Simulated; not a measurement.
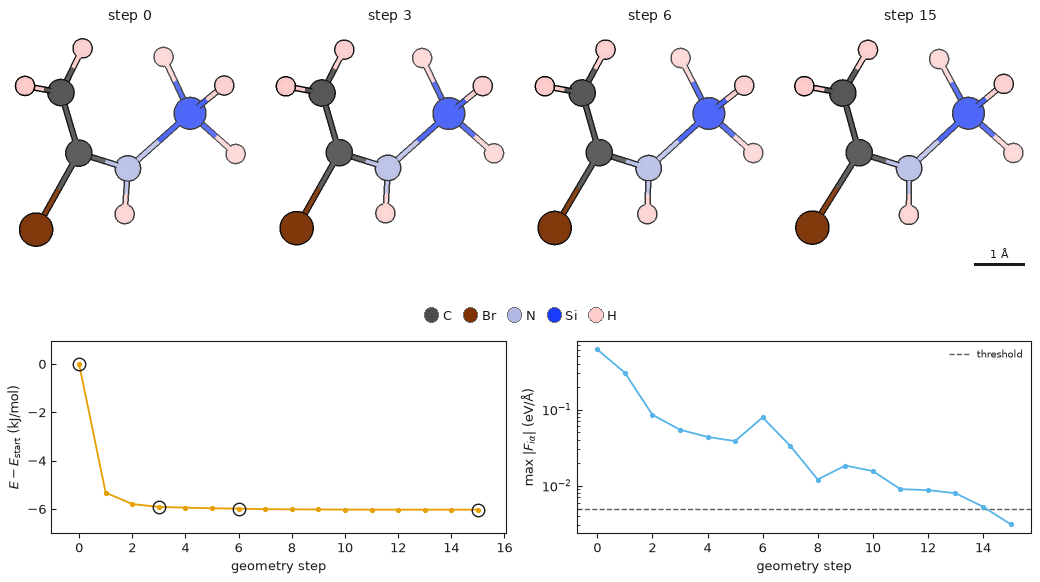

Frames of a relaxation of C2H6BrNSi, marked on the history of the run. The picture is a ball-and-stick view, seen from a free direction.

The start comes from PBE-D4/def2-SVP.

These are results of RKS PBE0-D4/def2-TZVP, not measurements.

Input
```yaml
crystal:
  periodic: [false, false, false]
  atoms:
    - {symbol: C, position_ang: [0.088090, 1.397184, 1.029675]}
    - {symbol: C, position_ang: [-0.220611, 0.086786, 1.146299]}
    - {symbol: Br, position_ang: [-0.472189, -0.679142, 2.895702]}
    - {symbol: N, position_ang: [-0.341867, -0.838789, 0.126385]}
    - {symbol: Si, position_ang: [0.240482, -0.591803, -1.525378]}
    - {symbol: H, position_ang: [0.162951, 1.860118, 0.031930]}
    - {symbol: H, position_ang: [0.270207, 2.022232, 1.910797]}
    - {symbol: H, position_ang: [-0.864912, -1.684209, 0.360656]}
    - {symbol: H, position_ang: [-0.520394, 0.482353, -2.258239]}
    - {symbol: H, position_ang: [0.033046, -1.910104, -2.211151]}
    - {symbol: H, position_ang: [1.690398, -0.201626, -1.485977]}
basis:
  gaussian: {orbitals: def2-TZVP}
hamiltonian: {xc: pbe0, dispersion: d4}
relax: {f_tol: 0.005, max_steps: 150}
```

Launched with:
```bash
dft run in.yaml --threads 4 --pin off --events-out ev --progress --plain --max-ram 10444MiB
```

### What happens along the run?

The largest move after the best rigid fit is that of H6, 0.15 Å. Largest moves by element: H 0.15 Å, Br 0.14 Å, N 0.04 Å, C 0.04 Å, Si 0.03 Å. Near-neighbour distances that change, for instance: N4–Si5 1.769 → 1.738 Å, C2–Br3 1.926 → 1.901 Å, C1–C2 1.351 → 1.330 Å, Si5–H9 1.507 → 1.486 Å. Over 15 geometry steps the energy falls by 6.02 kJ/mol. The largest force component goes from 0.62 to 0.0031 eV/Å. The run took 86 s on 4 threads of Arm Neoverse V1, on a shared host. From step 0 to 3: H atoms move most (0.05 Å), energy −5.91 kJ/mol. From step 3 to 6: H8 moves most (0.07 Å), energy −0.07 kJ/mol. From step 6 to 15: Br and H atoms move most (0.07 Å), energy −0.04 kJ/mol.

| step | E − E(0), kJ/mol | largest force component, eV/Å |
| --- | --- | --- |
| 0 | 0.00 | 0.6167 |
| 1 | -5.32 | 0.3053 |
| 2 | -5.79 | 0.0854 |
| 3 | -5.91 | 0.0544 |
| 4 | -5.94 | 0.0437 |
| 5 | -5.97 | 0.0385 |
| 6 | -5.98 | 0.0789 |
| 7 | -6.00 | 0.0335 |
| 8 | -6.01 | 0.0121 |
| 9 | -6.02 | 0.0184 |
| 10 | -6.02 | 0.0156 |
| 11 | -6.02 | 0.0090 |
| 12 | -6.02 | 0.0087 |
| 13 | -6.02 | 0.0080 |
| 14 | -6.02 | 0.0053 |
| 15 | -6.02 | 0.0031 |
